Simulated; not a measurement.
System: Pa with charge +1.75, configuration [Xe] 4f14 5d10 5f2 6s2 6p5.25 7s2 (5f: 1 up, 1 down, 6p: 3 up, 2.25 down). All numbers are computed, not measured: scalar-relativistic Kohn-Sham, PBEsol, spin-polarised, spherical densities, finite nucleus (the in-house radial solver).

Wanted: the reduced density gradient s and the kinetic indicator α = (τ − τW)/τunif, the ingredients of GGAs and meta-GGAs.

s starts near 1.28 at the inner end, has maxima between the shells at r = 0.011 bohr (0.74), 0.061 bohr (0.47), 0.16 bohr (0.45), 0.47 bohr (0.55), 1.0 bohr (0.59) and 2.6 bohr (1.05), and grows in the tail, to 2.2 at 4.6 bohr. α peaks at r = 0.020 bohr (1.4), 0.071 bohr (1.3), 0.21 bohr (1.5), 0.55 bohr (1.5), 1.2 bohr (1.3) and 2.6 bohr (1.9), where shells overlap, and is small where one s orbital dominates.

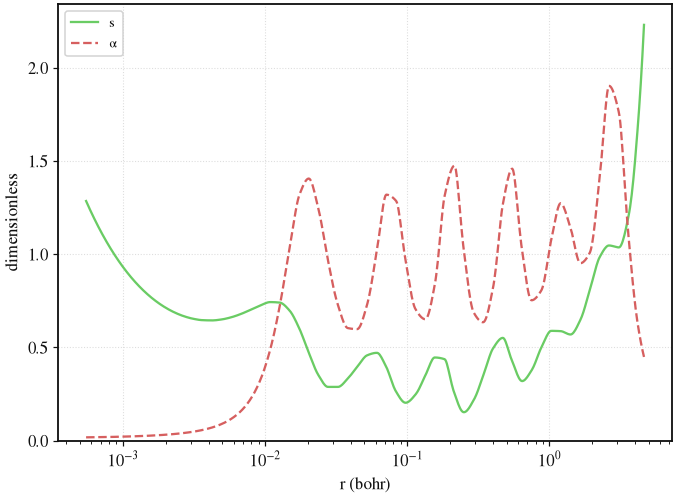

Cost: the run behind this took 0.33 s of wall time on one thread of Arm Neoverse V2. The host was shared with other jobs, which can slow a run.
